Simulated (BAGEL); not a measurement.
# ROHF/cc-pVDZ (density fitting with qzvpp-jkfit) run of C2HF2Si (SMILES C#C[Si](F)F)

Aim: the vertical doublet–quartet gap of C2HF2Si at ROHF/cc-pVDZ (density fitting with qzvpp-jkfit), from 2 runs. 

Program for the calculation: BAGEL 1.2.2.

21 further runs of the same task are left out: 3 that didn't finish, 18 set aside as unsound or not needed.

### 1 Starting point

C2HF2Si: 6 atoms, total charge 0, spin state doublet. SMILES: `C#C[Si](F)F`. The shape is that of a PBE0-D4/def2-TZVP optimisation.

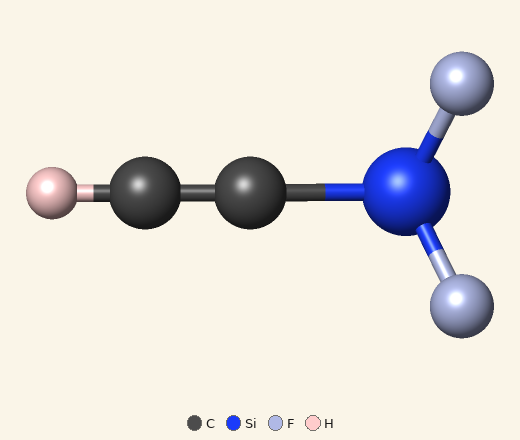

Viewed from a chosen angle; carbon dark grey, silicon blue, fluorine light blue, hydrogen pink.

### 2 The energy at ROHF/cc-pVDZ (density fitting with qzvpp-jkfit)

input.json

```json
{ "bagel": [

{
  "title": "molecule",
  "basis": "cc-pvdz.json",
  "df_basis": "qzvpp-jkfit",
  "angstrom": true,
  "geometry": [
    { "atom": "C", "xyz": [      -0.085900,       0.313400,       1.696400 ] },
    { "atom": "C", "xyz": [      -0.084900,       0.112400,       0.506300 ] },
    { "atom": "Si", "xyz": [      -0.336300,      -0.088600,      -1.273300 ] },
    { "atom": "F", "xyz": [      -0.156000,      -1.617200,      -1.664300 ] },
    { "atom": "F", "xyz": [       0.771500,       0.732700,      -2.060700 ] },
    { "atom": "H", "xyz": [      -0.066400,       0.483200,       2.749300 ] }
  ]
},

{
  "title": "rohf",
  "nopen": 1
},

{
  "title": "print",
  "file": "orbitals.molden",
  "orbitals": true
}

]}
```

The basis set cc-pVDZ is read from a file made from the Basis Set Exchange's data (not shown).

Launch:

```sh
$ BAGEL_NUM_THREADS=1 BAGEL input.json > input.out
```

Standard output:

```text
* using 1 threads per process

  ===============================================================
  ===============================================================

  *** Geometry ***

  { "atom" : "C", "xyz" : [     -0.162327,      0.592240,      3.205731 ] },
  { "atom" : "C", "xyz" : [     -0.160438,      0.212405,      0.956768 ] },
  { "atom" : "Si", "xyz" : [     -0.635515,     -0.167430,     -2.406188 ] },
  { "atom" : "F", "xyz" : [     -0.294797,     -3.056065,     -3.145071 ] },
  { "atom" : "F", "xyz" : [      1.457924,      1.384602,     -3.894159 ] },
  { "atom" : "H", "xyz" : [     -0.125478,      0.913116,      5.195424 ] },

  Number of auxiliary basis functions:      450

  Since a DF basis is specified, we compute 2- and 3-index integrals:
    o Being stored without compression. Storage requirement is 0.022 GB

  Number of basis functions:       79
  Number of electrons      :       45

    * METHOD: MOLECULE                             0.20

  *** Open-shell HF ***

  === Nuclear Repulsion ===
   199.3484950240

      * DIIS with orbital gradients will be used.

  === ROHF iteration (cc-pvdz.json) ===
      0       -563.89711037          0.03276502           0.11
      1       -564.06689926          0.02085881           0.11
      2       -564.12143001          0.01190501           0.11
      3       -564.15179403          0.00124346           0.11
      4       -564.15252245          0.00038157           0.10
      5       -564.15266103          0.00011491           0.10
      6       -564.15268546          0.00002336           0.10
      7       -564.15269683          0.00001610           0.10
      8       -564.15269754          0.00000481           0.11
      9       -564.15269782          0.00000278           0.10
     10       -564.15269782          0.00000132           0.10
     11       -564.15269787          0.00000060           0.11
     12       -564.15269787          0.00000023           0.11
     13       -564.15269787          0.00000010           0.11
     14       -564.15269787          0.00000006           0.11
     15       -564.15269787          0.00000002           0.10
     16       -564.15269787          0.00000001           0.10
     17       -564.15269787          0.00000000           0.10
    * SCF iteration converged.

    * S^2 (ROHF) is 0.7500

    * Permanent dipole moment:
           (    0.536126,    -0.357555,    -0.864828) a.u.

    * METHOD: ROHF                                 2.05

    * METHOD: PRINT                                0.02

  ===============================================================
```

Wall time 2.4 s (1 thread of Arm Neoverse V1, shared host); peak memory 0.1 GiB.

### 3 The quartet, same level

input.json

```json
{ "bagel" : [

{
  "title" : "molecule",
  "basis" : "cc-pvdz.json",
  "df_basis" : "qzvpp-jkfit",
  "angstrom" : true,
  "geometry" : [
    { "atom" : "C", "xyz" : [      -0.085900,       0.313400,       1.696400 ] },
    { "atom" : "C", "xyz" : [      -0.084900,       0.112400,       0.506300 ] },
    { "atom" : "Si", "xyz" : [      -0.336300,      -0.088600,      -1.273300 ] },
    { "atom" : "F", "xyz" : [      -0.156000,      -1.617200,      -1.664300 ] },
    { "atom" : "F", "xyz" : [       0.771500,       0.732700,      -2.060700 ] },
    { "atom" : "H", "xyz" : [      -0.066400,       0.483200,       2.749300 ] }
  ]
},

{ "title" : "rohf", "nopen" : 3 },

{ "title" : "print", "file" : "orbitals.molden", "orbitals" : true }

]}
```

The basis set cc-pVDZ is read from a file made from the Basis Set Exchange's data (not shown).

Launch:

```sh
$ BAGEL_NUM_THREADS=1 BAGEL input.json > input.out
```

Standard output:

```text
* using 1 threads per process

  ===============================================================
  ===============================================================

  *** Geometry ***

  { "atom" : "C", "xyz" : [     -0.162327,      0.592240,      3.205731 ] },
  { "atom" : "C", "xyz" : [     -0.160438,      0.212405,      0.956768 ] },
  { "atom" : "Si", "xyz" : [     -0.635515,     -0.167430,     -2.406188 ] },
  { "atom" : "F", "xyz" : [     -0.294797,     -3.056065,     -3.145071 ] },
  { "atom" : "F", "xyz" : [      1.457924,      1.384602,     -3.894159 ] },
  { "atom" : "H", "xyz" : [     -0.125478,      0.913116,      5.195424 ] },

  Number of auxiliary basis functions:      450

  Since a DF basis is specified, we compute 2- and 3-index integrals:
    o Being stored without compression. Storage requirement is 0.022 GB

  Number of basis functions:       79
  Number of electrons      :       45

    * METHOD: MOLECULE                             0.20

  *** Open-shell HF ***

  === Nuclear Repulsion ===
   199.3484950240

      * DIIS with orbital gradients will be used.

  === ROHF iteration (cc-pvdz.json) ===
      0       -563.73790936          0.03059458           0.10
      1       -563.90039761          0.02051151           0.11
      2       -563.95530309          0.01202827           0.11
      3       -563.98731179          0.00120107           0.11
      4       -563.98829006          0.00037606           0.11
      5       -563.98845774          0.00015212           0.12
      6       -563.98849560          0.00005061           0.11
      7       -563.98850615          0.00002217           0.11
      8       -563.98850767          0.00000756           0.11
      9       -563.98850714          0.00000236           0.11
     10       -563.98850706          0.00000088           0.11
     11       -563.98850704          0.00000035           0.10
     12       -563.98850705          0.00000015           0.11
     13       -563.98850706          0.00000009           0.10
     14       -563.98850706          0.00000007           0.11
     15       -563.98850706          0.00000006           0.11
     16       -563.98850706          0.00000006           0.11
     17       -563.98850706          0.00000006           0.11
     18       -563.98850706          0.00000006           0.11
     19       -563.98850706          0.00000006           0.11
     20       -563.98850706          0.00000005           0.11
     21       -563.98850706          0.00000004           0.11
     22       -563.98850706          0.00000003           0.11
     23       -563.98850706          0.00000002           0.10
     24       -563.98850706          0.00000001           0.11
     25       -563.98850706          0.00000001           0.11
    * SCF iteration converged.

    * S^2 (ROHF) is 3.7500

    * Permanent dipole moment:
           (    0.494672,    -0.375369,    -1.067366) a.u.

    * METHOD: ROHF                                 2.98

    * METHOD: PRINT                                0.02

  ===============================================================
```

Run time: 3.6 s. Hardware: 1 thread of Arm Neoverse V1, shared host; peak memory 0.1 GiB.

### 4 What came out

At ROHF/cc-pVDZ (density fitting with qzvpp-jkfit):

| quantity | value |
| --- | --- |
| doublet: total energy | -564.15270 Eh |
| doublet: dipole moment | 2.74 D |
| doublet: ⟨S²⟩ | 0.750 |
| quartet: total energy | -563.98851 Eh |
| quartet: dipole moment | 3.14 D |
| quartet: ⟨S²⟩ | 3.750 |
| vertical energy of the quartet above the doublet | 4.468 eV |

At this shape the quartet lies 4.47 eV (103 kcal/mol) above the doublet.
